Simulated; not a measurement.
Run report: GeHCl2F, molecular dynamics (part 3 of 4)

Continued. System: GeHCl2F. Method: RKS PBE0-D4/def2-SVP. It belongs to a series of runs on one base structure; here: dynamics from the start.

Geometry of the input (Å):
```
Ge 0.0254  0.0434  0.0291
H  -0.0003  -0.0010  1.5519
Cl 2.0094  0.0060  -0.7401
Cl -0.9988  1.7429  -0.7406
F  -0.7792  -1.3507  -0.5883
```

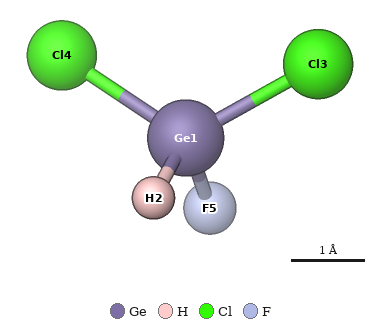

Figure 1. The geometry at step 103 of the log (ball-and-stick view, seen at a tilt; atoms are numbered from 1 in the order of the input).

Trajectory as extended XYZ, continued
```
5
Properties=species:S:1:pos:R:3:forces:R:3 step=55 time_fs=27.5 energy=-84264.94787 temperature=269.4
Ge    0.0262    0.0786    0.0462    0.8237   0.3567  -0.6317
H     0.0650   -0.0806    1.5422   -0.1332   0.1903   0.3833
Cl    2.0350   -0.0875   -0.7431   -0.4236   0.3692   0.2033
Cl   -1.0798    1.7434   -0.7411    0.3424  -0.2472   0.2655
F    -0.6891   -1.2991   -0.6458   -0.6093  -0.6690  -0.2204
5
Properties=species:S:1:pos:R:3:forces:R:3 step=57 time_fs=28.5 energy=-84264.93964 temperature=248.2
Ge    0.0268    0.0782    0.0456    0.8860   0.5808  -0.6603
H     0.0597   -0.0721    1.5355   -0.1208   0.1675   0.5249
Cl    2.0340   -0.0898   -0.7424   -0.3928   0.3726   0.1969
Cl   -1.0818    1.7425   -0.7401    0.3467  -0.2415   0.2573
F    -0.6851   -1.2930   -0.6454   -0.7191  -0.8794  -0.3188
5
Properties=species:S:1:pos:R:3:forces:R:3 step=59 time_fs=29.5 energy=-84264.93075 temperature=225.3
Ge    0.0275    0.0779    0.0450    0.9400   0.7887  -0.6599
H     0.0540   -0.0631    1.5304   -0.1090   0.1473   0.6340
Cl    2.0330   -0.0920   -0.7417   -0.3590   0.3752   0.1896
Cl   -1.0837    1.7416   -0.7391    0.3496  -0.2335   0.2472
F    -0.6814   -1.2873   -0.6452   -0.8217  -1.0776  -0.4108
5
Properties=species:S:1:pos:R:3:forces:R:3 step=61 time_fs=30.5 energy=-84264.92257 temperature=204.3
Ge    0.0283    0.0776    0.0442    0.9828   0.9736  -0.6237
H     0.0479   -0.0536    1.5274   -0.0977   0.1303   0.7003
Cl    2.0318   -0.0941   -0.7410   -0.3224   0.3768   0.1814
Cl   -1.0854    1.7407   -0.7380    0.3511  -0.2234   0.2353
F    -0.6782   -1.2822   -0.6452   -0.9137  -1.2573  -0.4932
5
Properties=species:S:1:pos:R:3:forces:R:3 step=63 time_fs=31.5 energy=-84264.91632 temperature=188.2
Ge    0.0293    0.0775    0.0433    1.0108   1.1293  -0.5483
H     0.0415   -0.0437    1.5266   -0.0868   0.1163   0.7169
Cl    2.0306   -0.0961   -0.7401   -0.2831   0.3775   0.1723
Cl   -1.0871    1.7397   -0.7369    0.3510  -0.2111   0.2217
F    -0.6754   -1.2778   -0.6455   -0.9920  -1.4120  -0.5625
5
Properties=species:S:1:pos:R:3:forces:R:3 step=65 time_fs=32.5 energy=-84264.91279 temperature=179.1
Ge    0.0304    0.0775    0.0424    1.0208   1.2505  -0.4350
H     0.0348   -0.0334    1.5280   -0.0755   0.1047   0.6820
Cl    2.0293   -0.0979   -0.7393   -0.2412   0.3773   0.1623
Cl   -1.0886    1.7386   -0.7357    0.3495  -0.1967   0.2064
F    -0.6731   -1.2740   -0.6460   -1.0535  -1.5358  -0.6157
5
Properties=species:S:1:pos:R:3:forces:R:3 step=67 time_fs=33.5 energy=-84264.91220 temperature=177.6
Ge    0.0316    0.0777    0.0414    1.0095   1.3334  -0.2897
H     0.0279   -0.0227    1.5317   -0.0634   0.0943   0.5987
Cl    2.0279   -0.0997   -0.7384   -0.1972   0.3762   0.1514
Cl   -1.0901    1.7375   -0.7344    0.3466  -0.1804   0.1896
F    -0.6714   -1.2711   -0.6468   -1.0956  -1.6236  -0.6501
5
Properties=species:S:1:pos:R:3:forces:R:3 step=69 time_fs=34.5 energy=-84264.91427 temperature=182.9
Ge    0.0329    0.0781    0.0404    0.9747   1.3758  -0.1224
H     0.0208   -0.0118    1.5372   -0.0498   0.0840   0.4750
Cl    2.0265   -0.1014   -0.7375   -0.1510   0.3743   0.1397
Cl   -1.0915    1.7363   -0.7331    0.3424  -0.1624   0.1716
F    -0.6702   -1.2689   -0.6480   -1.1163  -1.6717  -0.6639
5
Properties=species:S:1:pos:R:3:forces:R:3 step=71 time_fs=35.5 energy=-84264.91831 temperature=193.2
Ge    0.0344    0.0786    0.0394    0.9151   1.3769   0.0548
H     0.0136   -0.0006    1.5443   -0.0342   0.0726   0.3219
Cl    2.0251   -0.1029   -0.7365   -0.1031   0.3715   0.1271
Cl   -1.0928    1.7351   -0.7318    0.3370  -0.1428   0.1524
F    -0.6696   -1.2676   -0.6495   -1.1147  -1.6781  -0.6561
5
Properties=species:S:1:pos:R:3:forces:R:3 step=73 time_fs=36.5 energy=-84264.92347 temperature=206.5
Ge    0.0360    0.0794    0.0383    0.8305   1.3376   0.2289
H     0.0062    0.0108    1.5523   -0.0167   0.0591   0.1522
Cl    2.0236   -0.1044   -0.7355   -0.0538   0.3679   0.1137
Cl   -1.0940    1.7339   -0.7304    0.3305  -0.1220   0.1322
F    -0.6695   -1.2672   -0.6514   -1.0905  -1.6427  -0.6270
5
Properties=species:S:1:pos:R:3:forces:R:3 step=75 time_fs=37.5 energy=-84264.92896 temperature=220.7
Ge    0.0378    0.0803    0.0373    0.7223   1.2603   0.3884
H    -0.0012    0.0225    1.5609    0.0027   0.0433  -0.0216
Cl    2.0221   -0.1058   -0.7344   -0.0034   0.3636   0.0994
Cl   -1.0951    1.7326   -0.7289    0.3231  -0.1001   0.1111
F    -0.6700   -1.2676   -0.6535   -1.0447  -1.5671  -0.5774
5
Properties=species:S:1:pos:R:3:forces:R:3 step=77 time_fs=38.5 energy=-84264.93414 temperature=234.0
Ge    0.0396    0.0814    0.0364    0.5927   1.1487   0.5238
H    -0.0086    0.0342    1.5694    0.0237   0.0248  -0.1883
Cl    2.0205   -0.1070   -0.7334    0.0478   0.3586   0.0845
Cl   -1.0961    1.7313   -0.7275    0.3147  -0.0773   0.0894
F    -0.6711   -1.2688   -0.6560   -0.9789  -1.4547  -0.5094
5
Properties=species:S:1:pos:R:3:forces:R:3 step=79 time_fs=39.5 energy=-84264.93861 temperature=245.5
Ge    0.0414    0.0826    0.0355    0.4452   1.0074   0.6286
H    -0.0160    0.0461    1.5773    0.0456   0.0040  -0.3389
Cl    2.0190   -0.1082   -0.7323    0.0994   0.3530   0.0689
Cl   -1.0970    1.7299   -0.7260    0.3056  -0.0538   0.0671
F    -0.6726   -1.2707   -0.6587   -0.8958  -1.3106  -0.4257
5
Properties=species:S:1:pos:R:3:forces:R:3 step=81 time_fs=40.5 energy=-84264.94216 temperature=254.7
Ge    0.0434    0.0840    0.0347    0.2837   0.8422   0.6987
H    -0.0232    0.0579    1.5841    0.0680  -0.0188  -0.4665
Cl    2.0176   -0.1093   -0.7312    0.1508   0.3469   0.0528
Cl   -1.0979    1.7286   -0.7245    0.2958  -0.0298   0.0444
F    -0.6746   -1.2733   -0.6616   -0.7982  -1.1405  -0.3294
5
Properties=species:S:1:pos:R:3:forces:R:3 step=83 time_fs=41.5 energy=-84264.94474 temperature=261.3
Ge    0.0454    0.0855    0.0340    0.1127   0.6589   0.7327
H    -0.0301    0.0697    1.5895    0.0900  -0.0429  -0.5664
Cl    2.0161   -0.1103   -0.7300    0.2018   0.3403   0.0363
Cl   -1.0986    1.7272   -0.7230    0.2853  -0.0053   0.0213
F    -0.6770   -1.2764   -0.6647   -0.6897  -0.9510  -0.2239
5
Properties=species:S:1:pos:R:3:forces:R:3 step=85 time_fs=42.5 energy=-84264.94639 temperature=265.6
Ge    0.0474    0.0870    0.0334   -0.0633   0.4635   0.7306
H    -0.0368    0.0814    1.5930    0.1110  -0.0678  -0.6354
Cl    2.0148   -0.1112   -0.7289    0.2517   0.3333   0.0197
Cl   -1.0993    1.7259   -0.7214    0.2743   0.0196  -0.0021
F    -0.6797   -1.2801   -0.6679   -0.5737  -0.7486  -0.1128
5
Properties=species:S:1:pos:R:3:forces:R:3 step=87 time_fs=43.5 energy=-84264.94713 temperature=267.5
Ge    0.0494    0.0887    0.0329   -0.2399   0.2618   0.6937
H    -0.0432    0.0928    1.5945    0.1305  -0.0929  -0.6718
Cl    2.0135   -0.1120   -0.7278    0.3003   0.3261   0.0030
Cl   -1.1000    1.7245   -0.7199    0.2628   0.0447  -0.0257
F    -0.6827   -1.2841   -0.6712   -0.4536  -0.5397   0.0009
5
Properties=species:S:1:pos:R:3:forces:R:3 step=89 time_fs=44.5 energy=-84264.94697 temperature=267.1
Ge    0.0513    0.0903    0.0325   -0.4129   0.0588   0.6238
H    -0.0491    0.1040    1.5939    0.1477  -0.1175  -0.6747
Cl    2.0122   -0.1127   -0.7266    0.3469   0.3187  -0.0136
Cl   -1.1005    1.7232   -0.7184    0.2508   0.0700  -0.0495
F    -0.6860   -1.2884   -0.6744   -0.3325  -0.3300   0.1141
5
Properties=species:S:1:pos:R:3:forces:R:3 step=91 time_fs=45.5 energy=-84264.94582 temperature=264.1
Ge    0.0532    0.0920    0.0322   -0.5787  -0.1409   0.5234
H    -0.0545    0.1147    1.5911    0.1621  -0.1410  -0.6442
Cl    2.0111   -0.1133   -0.7255    0.3913   0.3112  -0.0299
Cl   -1.1010    1.7218   -0.7169    0.2383   0.0953  -0.0734
F    -0.6894   -1.2929   -0.6777   -0.2131  -0.1245   0.2242
5
Properties=species:S:1:pos:R:3:forces:R:3 step=93 time_fs=46.5 energy=-84264.94349 temperature=258.1
Ge    0.0551    0.0936    0.0319   -0.7340  -0.3338   0.3948
H    -0.0594    0.1251    1.5862    0.1734  -0.1630  -0.5809
Cl    2.0101   -0.1138   -0.7244    0.4329   0.3037  -0.0457
Cl   -1.1014    1.7206   -0.7154    0.2255   0.1207  -0.0972
F    -0.6930   -1.2974   -0.6807   -0.0978   0.0725   0.3291
5
Properties=species:S:1:pos:R:3:forces:R:3 step=95 time_fs=47.5 energy=-84264.93974 temperature=248.4
Ge    0.0568    0.0952    0.0317   -0.8764  -0.5171   0.2411
H    -0.0638    0.1349    1.5796    0.1812  -0.1829  -0.4865
Cl    2.0092   -0.1143   -0.7232    0.4714   0.2963  -0.0609
Cl   -1.1017    1.7193   -0.7140    0.2124   0.1459  -0.1210
F    -0.6965   -1.3019   -0.6837    0.0115   0.2578   0.4273
5
Properties=species:S:1:pos:R:3:forces:R:3 step=97 time_fs=48.5 energy=-84264.93430 temperature=234.4
Ge    0.0584    0.0968    0.0315   -1.0039  -0.6886   0.0660
H    -0.0676    0.1441    1.5713    0.1852  -0.2003  -0.3635
Cl    2.0084   -0.1146   -0.7221    0.5065   0.2891  -0.0753
Cl   -1.1020    1.7181   -0.7125    0.1989   0.1710  -0.1445
F    -0.7001   -1.3063   -0.6864    0.1132   0.4288   0.5174
5
Properties=species:S:1:pos:R:3:forces:R:3 step=99 time_fs=49.5 energy=-84264.92696 temperature=215.4
Ge    0.0599    0.0982    0.0313   -1.1151  -0.8467  -0.1256
H    -0.0708    0.1526    1.5619    0.1856  -0.2150  -0.2164
Cl    2.0078   -0.1149   -0.7211    0.5379   0.2822  -0.0888
Cl   -1.1023    1.7169   -0.7111    0.1852   0.1959  -0.1677
F    -0.7037   -1.3104   -0.6888    0.2064   0.5837   0.5985
5
Properties=species:S:1:pos:R:3:forces:R:3 step=101 time_fs=50.5 energy=-84264.91769 temperature=191.6
Ge    0.0612    0.0996    0.0311   -1.2094  -0.9904  -0.3272
H    -0.0734    0.1605    1.5518    0.1825  -0.2269  -0.0512
Cl    2.0073   -0.1152   -0.7200    0.5654   0.2756  -0.1013
Cl   -1.1024    1.7158   -0.7098    0.1713   0.2203  -0.1903
F    -0.7071   -1.3143   -0.6910    0.2903   0.7214   0.6700
5
Properties=species:S:1:pos:R:3:forces:R:3 step=103 time_fs=51.5 energy=-84264.90673 temperature=163.3
Ge    0.0624    0.1008    0.0309   -1.2870  -1.1188  -0.5304
H    -0.0754    0.1677    1.5416    0.1767  -0.2358   0.1238
Cl    2.0069   -0.1153   -0.7190    0.5888   0.2693  -0.1128
Cl   -1.1026    1.7147   -0.7085    0.1573   0.2442  -0.2122
F    -0.7103   -1.3178   -0.6928    0.3643   0.8411   0.7316
5
Properties=species:S:1:pos:R:3:forces:R:3 step=105 time_fs=52.5 energy=-84264.89468 temperature=132.3
Ge    0.0634    0.1018    0.0306   -1.3483  -1.2312  -0.7248
H    -0.0769    0.1741    1.5317    0.1689  -0.2423   0.2980
Cl    2.0068   -0.1154   -0.7180    0.6081   0.2635  -0.1232
Cl   -1.1027    1.7137   -0.7073    0.1433   0.2675  -0.2331
F    -0.7134   -1.3208   -0.6942    0.4280   0.9425   0.7831
5
Properties=species:S:1:pos:R:3:forces:R:3 step=107 time_fs=53.5 energy=-84264.88248 temperature=100.8
Ge    0.0642    0.1027    0.0302   -1.3946  -1.3267  -0.8984
H    -0.0778    0.1797    1.5228    0.1605  -0.2468   0.4594
Cl    2.0068   -0.1154   -0.7170    0.6232   0.2582  -0.1324
Cl   -1.1027    1.7128   -0.7061    0.1294   0.2899  -0.2529
F    -0.7163   -1.3234   -0.6952    0.4815   1.0253   0.8243
5
Properties=species:S:1:pos:R:3:forces:R:3 step=109 time_fs=54.5 energy=-84264.87134 temperature=72.2
Ge    0.0649    0.1034    0.0297   -1.4271  -1.4044  -1.0389
H    -0.0782    0.1846    1.5153    0.1527  -0.2499   0.5952
Cl    2.0069   -0.1153   -0.7161    0.6341   0.2534  -0.1405
Cl   -1.1028    1.7119   -0.7050    0.1158   0.3113  -0.2713
F    -0.7189   -1.3255   -0.6959    0.5245   1.0897   0.8554
5
Properties=species:S:1:pos:R:3:forces:R:3 step=111 time_fs=55.5 energy=-84264.86254 temperature=49.5
Ge    0.0653    0.1040    0.0290   -1.4473  -1.4636  -1.1346
H    -0.0781    0.1886    1.5098    0.1469  -0.2526   0.6937
Cl    2.0072   -0.1152   -0.7152    0.6408   0.2491  -0.1473
Cl   -1.1028    1.7112   -0.7040    0.1025   0.3314  -0.2880
F    -0.7213   -1.3270   -0.6960    0.5571   1.1356   0.8763
5
Properties=species:S:1:pos:R:3:forces:R:3 step=112 time_fs=56.0 energy=-84264.85938 temperature=41.4
Ge    0.0655    0.1042    0.0287   -1.4531  -1.4859  -1.1628
H    -0.0779    0.1903    1.5078    0.1450  -0.2541   0.7260
Cl    2.0075   -0.1151   -0.7148    0.6426   0.2472  -0.1503
Cl   -1.1027    1.7108   -0.7035    0.0961   0.3410  -0.2958
F    -0.7224   -1.3275   -0.6960    0.5695   1.1517   0.8830
5
Properties=species:S:1:pos:R:3:forces:R:3 step=114 time_fs=57.0 energy=-84264.85601 temperature=32.7
Ge    0.0656    0.1044    0.0278   -1.4567  -1.5157  -1.1762
H    -0.0771    0.1931    1.5057    0.1437  -0.2574   0.7526
Cl    2.0081   -0.1148   -0.7139    0.6430   0.2437  -0.1555
Cl   -1.1027    1.7102   -0.7026    0.0837   0.3591  -0.3097
F    -0.7243   -1.3282   -0.6955    0.5863   1.1703   0.8888
5
Properties=species:S:1:pos:R:3:forces:R:3 step=116 time_fs=58.0 energy=-84264.85685 temperature=34.9
Ge    0.0656    0.1044    0.0267   -1.4498  -1.5254  -1.1308
H    -0.0759    0.1951    1.5059    0.1459  -0.2615   0.7270
Cl    2.0088   -0.1145   -0.7132    0.6392   0.2409  -0.1594
Cl   -1.1026    1.7097   -0.7018    0.0721   0.3754  -0.3216
F    -0.7259   -1.3282   -0.6945    0.5927   1.1706   0.8847
5
Properties=species:S:1:pos:R:3:forces:R:3 step=118 time_fs=59.0 energy=-84264.86166 temperature=47.3
Ge    0.0654    0.1043    0.0255   -1.4320  -1.5148  -1.0293
H    -0.0742    0.1963    1.5085    0.1510  -0.2666   0.6521
Cl    2.0098   -0.1141   -0.7124    0.6311   0.2386  -0.1621
Cl   -1.1025    1.7092   -0.7011    0.0613   0.3900  -0.3314
F    -0.7273   -1.3277   -0.6931    0.5885   1.1528   0.8707
5
Properties=species:S:1:pos:R:3:forces:R:3 step=120 time_fs=60.0 energy=-84264.86968 temperature=67.9
Ge    0.0650    0.1039    0.0242   -1.4023  -1.4842  -0.8793
H    -0.0720    0.1966    1.5131    0.1582  -0.2721   0.5349
Cl    2.0109   -0.1137   -0.7117    0.6186   0.2369  -0.1636
Cl   -1.1024    1.7089   -0.7004    0.0517   0.4026  -0.3389
F    -0.7283   -1.3265   -0.6913    0.5738   1.1168   0.8469
5
Properties=species:S:1:pos:R:3:forces:R:3 step=122 time_fs=61.0 energy=-84264.87981 temperature=94.0
Ge    0.0644    0.1033    0.0228   -1.3595  -1.4340  -0.6916
H    -0.0693    0.1961    1.5194    0.1662  -0.2773   0.3864
Cl    2.0122   -0.1132   -0.7111    0.6018   0.2357  -0.1638
Cl   -1.1023    1.7087   -0.6999    0.0432   0.4132  -0.3442
F    -0.7290   -1.3248   -0.6891    0.5484   1.0624   0.8133
5
Properties=species:S:1:pos:R:3:forces:R:3 step=124 time_fs=62.0 energy=-84264.89091 temperature=122.5
Ge    0.0636    0.1026    0.0212   -1.3022  -1.3649  -0.4787
H    -0.0660    0.1946    1.5270    0.1735  -0.2815   0.2188
Cl    2.0136   -0.1126   -0.7105    0.5805   0.2352  -0.1629
Cl   -1.1022    1.7086   -0.6994    0.0359   0.4215  -0.3473
F    -0.7295   -1.3226   -0.6864    0.5122   0.9897   0.7700
5
Properties=species:S:1:pos:R:3:forces:R:3 step=126 time_fs=63.0 energy=-84264.90197 temperature=151.0
Ge    0.0626    0.1016    0.0196   -1.2291  -1.2774  -0.2529
H    -0.0623    0.1923    1.5353    0.1790  -0.2839   0.0448
Cl    2.0152   -0.1120   -0.7099    0.5548   0.2352  -0.1608
Cl   -1.1020    1.7086   -0.6991    0.0301   0.4276  -0.3483
F    -0.7297   -1.3199   -0.6833    0.4652   0.8985   0.7172
5
Properties=species:S:1:pos:R:3:forces:R:3 step=128 time_fs=64.0 energy=-84264.91231 temperature=177.7
Ge    0.0615    0.1005    0.0180   -1.1394  -1.1723  -0.0258
H    -0.0579    0.1890    1.5437    0.1815  -0.2837  -0.1244
Cl    2.0170   -0.1113   -0.7094    0.5247   0.2357  -0.1575
Cl   -1.1019    1.7088   -0.6988    0.0257   0.4313  -0.3471
F    -0.7297   -1.3167   -0.6799    0.4075   0.7889   0.6549
5
Properties=species:S:1:pos:R:3:forces:R:3 step=130 time_fs=65.0 energy=-84264.92155 temperature=201.5
Ge    0.0602    0.0993    0.0164   -1.0329  -1.0500   0.1934
H    -0.0530    0.1849    1.5517    0.1806  -0.2805  -0.2795
Cl    2.0189   -0.1105   -0.7089    0.4904   0.2367  -0.1532
Cl   -1.1017    1.7090   -0.6986    0.0228   0.4326  -0.3440
F    -0.7294   -1.3131   -0.6761    0.3391   0.6612   0.5834
5
Properties=species:S:1:pos:R:3:forces:R:3 step=132 time_fs=66.0 energy=-84264.92959 temperature=222.3
Ge    0.0588    0.0979    0.0148   -0.9097  -0.9113   0.3973
H    -0.0474    0.1798    1.5588    0.1759  -0.2741  -0.4134
Cl    2.0209   -0.1097   -0.7085    0.4520   0.2380  -0.1480
Cl   -1.1015    1.7094   -0.6985    0.0215   0.4315  -0.3391
F    -0.7290   -1.3091   -0.6721    0.2603   0.5159   0.5031
5
Properties=species:S:1:pos:R:3:forces:R:3 step=134 time_fs=67.0 energy=-84264.93654 temperature=240.2
Ge    0.0573    0.0963    0.0132   -0.7706  -0.7571   0.5804
H    -0.0414    0.1739    1.5646    0.1673  -0.2643  -0.5208
Cl    2.0230   -0.1088   -0.7081    0.4099   0.2398  -0.1419
Cl   -1.1014    1.7099   -0.6986    0.0218   0.4278  -0.3323
F    -0.7285   -1.3049   -0.6678    0.1716   0.3539   0.4146
5
Properties=species:S:1:pos:R:3:forces:R:3 step=136 time_fs=68.0 energy=-84264.94253 temperature=255.6
Ge    0.0557    0.0947    0.0117   -0.6172  -0.5887   0.7389
H    -0.0347    0.1671    1.5688    0.1552  -0.2512  -0.5985
Cl    2.0253   -0.1079   -0.7077    0.3644   0.2418  -0.1352
Cl   -1.1012    1.7105   -0.6987    0.0238   0.4215  -0.3238
F    -0.7279   -1.3006   -0.6632    0.0738   0.1766   0.3187
5
Properties=species:S:1:pos:R:3:forces:R:3 step=138 time_fs=69.0 energy=-84264.94769 temperature=268.9
Ge    0.0540    0.0930    0.0104   -0.4513  -0.4078   0.8697
H    -0.0276    0.1595    1.5710    0.1399  -0.2351  -0.6444
Cl    2.0277   -0.1068   -0.7074    0.3159   0.2440  -0.1280
Cl   -1.1010    1.7112   -0.6989    0.0274   0.4127  -0.3138
F    -0.7272   -1.2961   -0.6586   -0.0318  -0.0137   0.2164
5
Properties=species:S:1:pos:R:3:forces:R:3 step=140 time_fs=70.0 energy=-84264.95206 temperature=280.2
Ge    0.0522    0.0913    0.0091   -0.2757  -0.2171   0.9706
H    -0.0201    0.1512    1.5712    0.1219  -0.2162  -0.6572
Cl    2.0301   -0.1057   -0.7071    0.2649   0.2463  -0.1204
Cl   -1.1008    1.7120   -0.6991    0.0327   0.4013  -0.3021
F    -0.7266   -1.2917   -0.6538   -0.1438  -0.2143   0.1091
5
Properties=species:S:1:pos:R:3:forces:R:3 step=142 time_fs=71.0 energy=-84264.95556 temperature=289.2
Ge    0.0504    0.0895    0.0080   -0.0933  -0.0197   1.0396
H    -0.0121    0.1422    1.5693    0.1018  -0.1949  -0.6368
Cl    2.0326   -0.1046   -0.7068    0.2120   0.2486  -0.1126
Cl   -1.1006    1.7130   -0.6995    0.0395   0.3873  -0.2890
F    -0.7260   -1.2873   -0.6489   -0.2600  -0.4214  -0.0012
5
Properties=species:S:1:pos:R:3:forces:R:3 step=144 time_fs=72.0 energy=-84264.95799 temperature=295.5
Ge    0.0486    0.0877    0.0070    0.0919   0.1803   1.0753
H    -0.0039    0.1325    1.5654    0.0803  -0.1717  -0.5834
Cl    2.0352   -0.1034   -0.7066    0.1577   0.2509  -0.1049
Cl   -1.1004    1.7140   -0.6999    0.0479   0.3709  -0.2745
F    -0.7255   -1.2832   -0.6441   -0.3779  -0.6304  -0.1125
5
Properties=species:S:1:pos:R:3:forces:R:3 step=146 time_fs=73.0 energy=-84264.95911 temperature=298.4
Ge    0.0467    0.0859    0.0061    0.2760   0.3780   1.0765
H     0.0047    0.1223    1.5596    0.0581  -0.1472  -0.4984
Cl    2.0378   -0.1021   -0.7064    0.1025   0.2531  -0.0973
Cl   -1.1002    1.7152   -0.7004    0.0578   0.3519  -0.2587
F    -0.7253   -1.2794   -0.6393   -0.4944  -0.8360  -0.2221
5
Properties=species:S:1:pos:R:3:forces:R:3 step=148 time_fs=74.0 energy=-84264.95867 temperature=297.2
Ge    0.0450    0.0842    0.0054    0.4543   0.5681   1.0431
H     0.0134    0.1116    1.5522    0.0359  -0.1218  -0.3841
Cl    2.0405   -0.1007   -0.7063    0.0470   0.2552  -0.0900
Cl   -1.0999    1.7164   -0.7010    0.0690   0.3307  -0.2417
F    -0.7253   -1.2760   -0.6346   -0.6062  -1.0321  -0.3273
5
Properties=species:S:1:pos:R:3:forces:R:3 step=150 time_fs=75.0 energy=-84264.95653 temperature=291.7
Ge    0.0433    0.0826    0.0048    0.6220   0.7445   0.9761
H     0.0222    0.1006    1.5435    0.0144  -0.0964  -0.2444
Cl    2.0431   -0.0993   -0.7061   -0.0084   0.2570  -0.0832
Cl   -1.0997    1.7177   -0.7017    0.0815   0.3072  -0.2235
F    -0.7256   -1.2731   -0.6301   -0.7096  -1.2123  -0.4251
```

The PBE0-D4/def2-SVP dynamics run behind this (5 atoms in its input) took 8.4 min of wall time on one thread of Arm Neoverse V1, with a peak memory of 0.19 GiB. The command was `dft run input.yaml --threads 1 --pin off --max-ram 2048MiB --backend cpu --events-out ev --progress --plain --runs-dir out`. The host was shared, and the program was a development build.
